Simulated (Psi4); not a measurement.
# UHF/STO-3G run of CH2BCl (SMILES B[C]Cl)

Aim: the vertical electron affinity of CH2BCl at UHF/STO-3G, from 2 runs. 

The results are computed with Psi4 1.11.

1 further run of the same task is left out (set aside as unsound or not needed).

### 1 The structure to begin with

CH2BCl: 5 atoms, total charge 0, spin state triplet. As SMILES, `B[C]Cl`. The coordinates come from a GFN2-xTB relaxation.

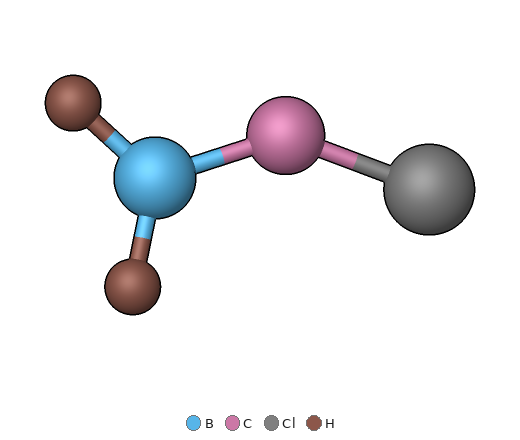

The structure, seen from a chosen angle (boron blue, carbon pink, chlorine grey, hydrogen brown).

### 2 Energy and gradient at UHF/STO-3G

job.inp reads:

```
memory 1600 mb

molecule molecule1 {
  0 3
  B      0.414180     0.139370    -0.472520
  C     -0.487440     0.280880     0.684730
  Cl    -1.470630    -0.583120     1.652980
  H      0.575730    -0.915570    -0.969770
  H      0.968160     1.078440    -0.895430
  units angstrom
  symmetry c1
}

set {
  reference     uhf
  puream        true
  e_convergence 1e-09
  d_convergence 1e-08
  scf_type      pk
  maxiter       200
}

result, w = gradient('scf/STO-3G', return_wfn=True)
oeprop(w, 'DIPOLE', 'WIBERG_LOWDIN_INDICES', 'MULLIKEN_CHARGES', title='SCF')
print_variables()
```

Started as:

```
$ psi4 job.inp job.out -n 1
```

job.out:

```text
Psi4 1.11 release

gradient() will perform analytic gradient computation.

   => Loading Basis Set <=

    Name: STO-3G
    Role: ORBITAL
    Keyword: BASIS

         ---------------------------------------------------------
                                   SCF
                              UHF Reference
                        1 Threads,   1525 MiB Core
         ---------------------------------------------------------

  ==> Geometry <==

    Molecular point group: c1
    Full point group: C1

    Geometry (in Angstrom), charge = 0, multiplicity = 3:

       Center              X                  Y                   Z               Mass
    ------------   -----------------  -----------------  -----------------  -----------------
         B            1.266929981230     0.394762456463    -1.454915746289    11.009305360000
         C            0.365309981230     0.536272456463    -0.297665746289    12.000000000000
         CL          -0.617880018770    -0.327727543537     0.670584253711    34.968852682000
         H            1.428479981230    -0.660177543537    -1.952165746289     1.007825032230
         H            1.820909981230     1.333832456463    -1.877825746289     1.007825032230

  Running in c1 symmetry.

  Rotational constants: A =      3.86957  B =      0.18263  C =      0.17440 [cm^-1]
  Rotational constants: A = 116006.82637  B =   5475.01246  C =   5228.26425 [MHz]
  Nuclear repulsion =   71.802307569803247

  Charge       = 0
  Multiplicity = 3
  Electrons    = 30
  Nalpha       = 16
  Nbeta        = 14

  ==> Algorithm <==

  SCF Algorithm Type is PK.
  DIIS enabled.
  MOM disabled.
  Fractional occupation disabled.
  Guess Type is SAD.
  Energy threshold   = 1.00e-09
  Density threshold  = 1.00e-08
  Integral threshold = 1.00e-12

  ==> Primary Basis <==

  Basis Set: STO-3G
    Blend: STO-3G
    Number of shells: 13
    Number of basis functions: 21
    Number of Cartesian functions: 21
    Spherical Harmonics?: true
    Max angular momentum: 1

  ==> Integral Setup <==

  Using in-core PK algorithm.
   Calculation information:
      Number of atoms:                   5
      Number of AO shells:              13
      Number of primitives:             39
      Number of atomic orbitals:        21
      Number of basis functions:        21

      Integral cutoff                 1.00e-12
      Number of threads:                 1

  Performing in-core PK
  Using 53592 doubles for integral storage.
  We computed 3819 shell quartets total.
  Whereas there are 4186 unique shell quartets.

  ==> DiskJK: Disk-Based J/K Matrices <==

    J tasked:                  Yes
    K tasked:                  Yes
    wK tasked:                  No
    Memory [MiB]:             1144
    Schwarz Cutoff:          1E-12

  Minimum eigenvalue in the overlap matrix is 2.1413059453E-01.
  Reciprocal condition number of the overlap matrix is 1.0274627508E-01.
    Using symmetric orthogonalization.

  ==> Pre-Iterations <==

  SCF Guess: Superposition of Atomic Densities via on-the-fly atomic UHF (no occupation information).

   -------------------------
    Irrep   Nso     Nmo
   -------------------------
     A         21      21
   -------------------------
    Total      21      21
   -------------------------

  ==> Iterations <==

                        Total Energy        Delta E     RMS |[F,P]|

   @UHF iter SAD:  -515.65913636502819   -5.15659e+02   0.00000e+00
   @UHF iter   1:  -517.34743430823301   -1.68830e+00   9.61105e-03 DIIS/ADIIS
   @UHF iter   2:  -517.38827261818756   -4.08383e-02   3.46327e-03 DIIS/ADIIS
   @UHF iter   3:  -517.39616677430286   -7.89416e-03   1.82918e-03 DIIS/ADIIS
   @UHF iter   4:  -517.40016046421511   -3.99369e-03   7.83774e-04 DIIS/ADIIS
   @UHF iter   5:  -517.40094956293149   -7.89099e-04   2.00064e-04 DIIS/ADIIS
   @UHF iter   6:  -517.40099369104405   -4.41281e-05   5.32642e-05 DIIS
   @UHF iter   7:  -517.40099641406346   -2.72302e-06   1.75250e-05 DIIS
   @UHF iter   8:  -517.40099668209336   -2.68030e-07   5.17063e-06 DIIS
   @UHF iter   9:  -517.40099670541372   -2.33204e-08   1.21089e-06 DIIS
   @UHF iter  10:  -517.40099670676614   -1.35242e-09   2.57942e-07 DIIS
   @UHF iter  11:  -517.40099670682139   -5.52518e-11   6.73021e-08 DIIS
   @UHF iter  12:  -517.40099670682525   -3.86535e-12   2.33485e-08 DIIS
   @UHF iter  13:  -517.40099670682571   -4.54747e-13   5.44098e-09 DIIS
  Energy and wave function converged.

  ==> Post-Iterations <==

   @Spin Contamination Metric:   1.527240477E-02
   @S^2 Expected:                2.000000000E+00
   @S^2 Observed:                2.015272405E+00
   @S   Expected:                1.000000000E+00
   @S   Observed:                1.000000000E+00

    Orbital Energies [Eh]
    ---------------------

    Alpha Occupied:

       1A   -103.760603     2A    -11.070794     3A    -10.438764
       4A     -7.882018     5A     -7.878326     6A     -7.877669
       7A     -7.430160     8A     -1.139873     9A     -0.861934
      10A     -0.648321    11A     -0.556812    12A     -0.532116
      13A     -0.525740    14A     -0.456533    15A     -0.337375
      16A     -0.331990

    Alpha Virtual:

      17A      0.266966    18A      0.397348    19A      0.711757
      20A      0.799234    21A      0.852300

    Beta Occupied:

       1A   -103.759939     2A    -11.021038     3A    -10.437817
       4A     -7.884147     5A     -7.875065     6A     -7.874948
       7A     -7.429419     8A     -1.089064     9A     -0.742916
      10A     -0.600208    11A     -0.492027    12A     -0.485857
      13A     -0.450810    14A     -0.434604

    Beta Virtual:

      15A      0.150715    16A      0.275819    17A      0.426306
      18A      0.476921    19A      0.727287    20A      0.835479
      21A      0.906709

    Final Occupation by Irrep:
              A
    DOCC [    14 ]
    SOCC [     2 ]
    NA   [    16 ]
    NB   [    14 ]

  @UHF Final Energy:  -517.40099670682571

   => Energetics <=

    Nuclear Repulsion Energy =             71.8023075698032471
    One-Electron Energy =                -856.0997225755785394
    Two-Electron Energy =                 266.8964182989495839
    Total Energy =                       -517.4009967068257083

  UHF NO Occupations:
  HONO-2 :   14  A 1.9944987
  HONO-1 :   15  A 1.0000000
  HONO-0 :   16  A 1.0000000
  LUNO+0 :   17  A 0.0055013
  LUNO+1 :   18  A 0.0012472
  LUNO+2 :   19  A 0.0007253
  LUNO+3 :   20  A 0.0001764

Computation Completed

Properties will be evaluated at   0.000000,   0.000000,   0.000000 [a0]

Properties computed using the SCF density matrix

 Multipole Moments:

 ------------------------------------------------------------------------------------
     Multipole            Electronic (a.u.)      Nuclear  (a.u.)        Total (a.u.)
 ------------------------------------------------------------------------------------

 L = 1.  Multiply by 2.5417464519 to convert [e a0] to [Debye]
 Dipole X            :         -2.2099559            2.4036172            0.1936612
 Dipole Y            :         -0.3735357            0.5550762            0.1815405
 Dipole Z            :          2.6300063           -2.8168870           -0.1868807
 Magnitude           :                                                    0.3246321

 ------------------------------------------------------------------------------------

	total time  =          1 seconds =       0.02 minutes

         ------------------------------------------------------------
                                   SCF GRAD
         ------------------------------------------------------------

  ==> Geometry <==

    Molecular point group: c1
    Full point group: C1

    Geometry (in Angstrom), charge = 0, multiplicity = 3:

       Center              X                  Y                   Z               Mass
    ------------   -----------------  -----------------  -----------------  -----------------
         B            1.266929981230     0.394762456463    -1.454915746289    11.009305360000
         C            0.365309981230     0.536272456463    -0.297665746289    12.000000000000
         CL          -0.617880018770    -0.327727543537     0.670584253711    34.968852682000
         H            1.428479981230    -0.660177543537    -1.952165746289     1.007825032230
         H            1.820909981230     1.333832456463    -1.877825746289     1.007825032230

  Nuclear repulsion =   71.802307569803247

  ==> Basis Set <==

  Basis Set: STO-3G
    Blend: STO-3G
    Number of shells: 13
    Number of basis functions: 21
    Number of Cartesian functions: 21
    Spherical Harmonics?: true
    Max angular momentum: 1

  ==> DirectJKGrad: Integral-Direct SCF Gradients <==

    Gradient:                    1
    J tasked:                  Yes
    K tasked:                  Yes
    wK tasked:                  No
    Integrals threads:           1
    Schwarz Cutoff:          1E-12

  -Total Gradient:
     Atom            X                  Y                   Z
    ------   -----------------  -----------------  -----------------
       1       -0.019897601869     0.017546040581     0.029651828231
       2       -0.046444387099    -0.073484704229     0.036491908745
       3        0.062978129251     0.061441141296    -0.060359060569
       4       -0.000121077510    -0.010001204189    -0.002649403706
       5        0.003484937227     0.004498726538    -0.003135272713

	total time  =          0 seconds =       0.00 minutes

Properties will be evaluated at   0.000000,   0.000000,   0.000000 [a0]

Properties computed using the SCF density matrix

 Multipole Moments:

 ------------------------------------------------------------------------------------
     Multipole            Electronic (a.u.)      Nuclear  (a.u.)        Total (a.u.)
 ------------------------------------------------------------------------------------

 L = 1.  Multiply by 2.5417464519 to convert [e a0] to [Debye]
 Dipole X            :         -2.2099559            2.4036172            0.1936612
 Dipole Y            :         -0.3735357            0.5550762            0.1815405
 Dipole Z            :          2.6300063           -2.8168870           -0.1868807
 Magnitude           :                                                    0.3246321

 ------------------------------------------------------------------------------------
  Mulliken Charges: (a.u.)
   Center  Symbol    Alpha    Beta     Spin     Total
       1     B     2.41836  2.36403  0.05433  0.21760
       2     C     3.96593  2.07232  1.89361 -0.03825
       3    CL     8.54091  8.53256  0.00834 -0.07347
       4     H     0.54527  0.50928  0.03599 -0.05455
       5     H     0.52953  0.52181  0.00773 -0.05134

   Total alpha = 16.00000, Total beta = 14.00000, Total charge =  0.00000

  Wiberg Bond Indices using Orthogonal Lowdin Orbitals:

  Total Bond Index:
  Irrep: 1 Size: 5 x 5

                 1                   2                   3                   4                   5

    1     0.00000000000000     1.24975762921828     0.03090072511511     0.97729535875874     0.97947339095619
    2     1.24975762921828     0.00000000000000     1.18342247311558     0.01574510601861     0.00981599186161
    3     0.03090072511511     1.18342247311558     0.00000000000000     0.00298493812543     0.00800125969047
    4     0.97729535875874     0.01574510601861     0.00298493812543     0.00000000000000     0.00042004423814
    5     0.97947339095619     0.00981599186161     0.00800125969047     0.00042004423814     0.00000000000000

  Alpha Contribution:
  Irrep: 1 Size: 5 x 5

                 1                   2                   3                   4                   5

    1     0.00000000000000     0.74170020179374     0.02376502596868     0.48908548210184     0.48844068700878
    2     0.74170020179374     0.00000000000000     0.49379247988335     0.00594055442143     0.00478902822202
    3     0.02376502596868     0.49379247988335     0.00000000000000     0.00154247772960     0.00516830423216
    4     0.48908548210184     0.00594055442143     0.00154247772960     0.00000000000000     0.00004021394258
    5     0.48844068700878     0.00478902822202     0.00516830423216     0.00004021394258     0.00000000000000

  Beta Contribution:
  Irrep: 1 Size: 5 x 5

                 1                   2                   3                   4                   5

    1     0.00000000000000     0.50805742742454     0.00713569914643     0.48820987665690     0.49103270394741
    2     0.50805742742454     0.00000000000000     0.68962999323223     0.00980455159718     0.00502696363959
    3     0.00713569914643     0.68962999323223     0.00000000000000     0.00144246039583     0.00283295545831
    4     0.48820987665690     0.00980455159718     0.00144246039583     0.00000000000000     0.00037983029556
    5     0.49103270394741     0.00502696363959     0.00283295545831     0.00037983029556     0.00000000000000

  Atomic Valences:

 #  #
 Irrep: 1
      1:    3.237427104048315
      2:    2.458741200214073
      3:    1.225309396046579
      4:    0.996445447140910
      5:    0.997710686746405

  Variable Map:
  ----------------------------------------------------------------------------
  "CURRENT ENERGY"           =>    -517.400996706826
  "CURRENT REFERENCE ENERGY" =>    -517.400996706826
  "DD SOLVATION ENERGY"      =>       0.000000000000
  "HF KINETIC ENERGY"        =>     509.480873418523
  "HF POTENTIAL ENERGY"      =>   -1026.881870125349
  "HF TOTAL ENERGY"          =>    -517.400996706826
  "HF VIRIAL RATIO"          =>       2.015545477174
  "NUCLEAR REPULSION ENERGY" =>      71.802307569803
  "ONE-ELECTRON ENERGY"      =>    -856.099722575579
  "PCM POLARIZATION ENERGY"  =>       0.000000000000
  "PE ENERGY"                =>       0.000000000000
  "SCF ITERATION ENERGY"     =>    -517.400996706826
  "SCF ITERATIONS"           =>      13.000000000000
  "SCF TOTAL ENERGY"         =>    -517.400996706826
  "TWO-ELECTRON ENERGY"      =>     266.896418298950

  Array Variable Map:
  ----------------------------------------------------------------------------
  "CURRENT DIPOLE"           =>       0.193661234593 ... -0.186880653527 1 by 3
  "CURRENT GRADIENT"         =>      -0.019897601869 ... -0.003135272713 5 by 3
  "HF TOTAL GRADIENT"        =>      -0.019897601869 ... -0.003135272713 5 by 3
  "SCF DIPOLE"               =>       0.193661234593 ... -0.186880653527 1 by 3
  "SCF TOTAL ENERGIES"       =>    -515.659136365028 ... -517.400996706826 1 by 14
  "SCF TOTAL GRADIENT"       =>      -0.019897601869 ... -0.003135272713 5 by 3

    Psi4 run time: 0:00:00.58
```

Run time: 1.5 s. Hardware: 1 thread of Intel Xeon 6975P-C (Granite Rapids), shared host; peak memory 0.18 GiB.

(Continued in part 2 of 2.)
